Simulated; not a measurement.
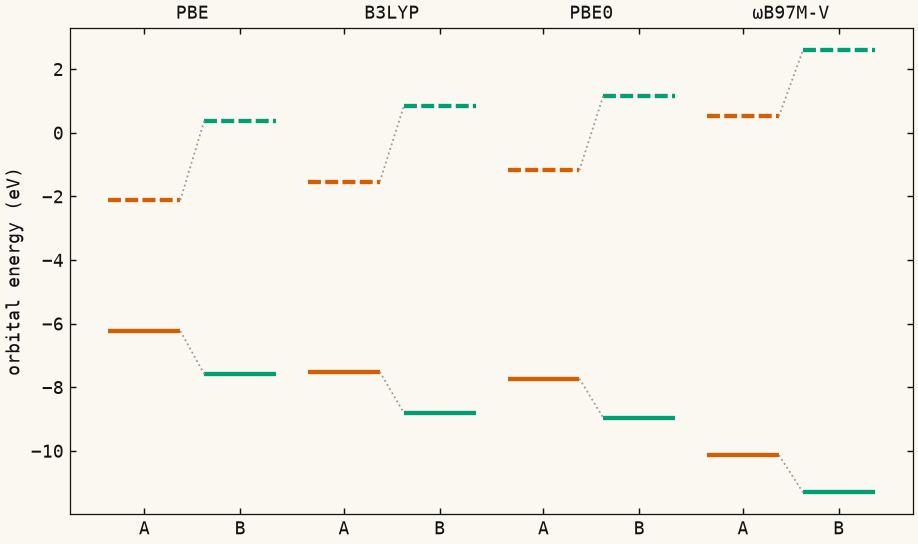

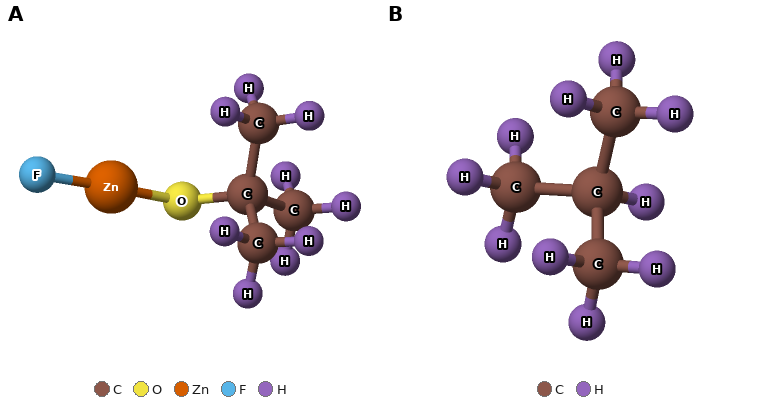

One change: A, C₄H₉FOZn (SMILES CC(C)(C)[O][Zn][F]), becomes B, C₄H₁₀ (SMILES CC(C)C). ZnOF (bound through O) on C is replaced by H. HOMO (solid) and LUMO (dashed) computed in def2-TZVPP at PBE0-D4/def2-TZVP geometries, both minima by their frequencies, gas phase. Empty levels above zero depend strongly on the basis.

What does the change do to HOMO and LUMO?

Answer. PBE: the HOMO falls by 1.35 eV, the LUMO rises by 2.50 eV, and the separation goes from 4.12 to 7.97 eV. B3LYP: the HOMO falls by 1.29 eV, the LUMO rises by 2.36 eV, and the separation goes from 5.98 to 9.63 eV. PBE0: the HOMO falls by 1.24 eV, the LUMO rises by 2.35 eV, and the separation goes from 6.55 to 10.14 eV. ωB97M-V: the HOMO falls by 1.17 eV, the LUMO rises by 2.07 eV, and the separation goes from 10.65 to 13.89 eV.

Do the functionals agree on the effect?

Answer. They agree on the direction for both levels; the HOMO shift lies between −1.35 and −1.17 eV and the LUMO shift between 2.07 and 2.50 eV, while the separations themselves differ by up to 6.5 eV between functionals.

Note: one conformer of each flexible molecule.
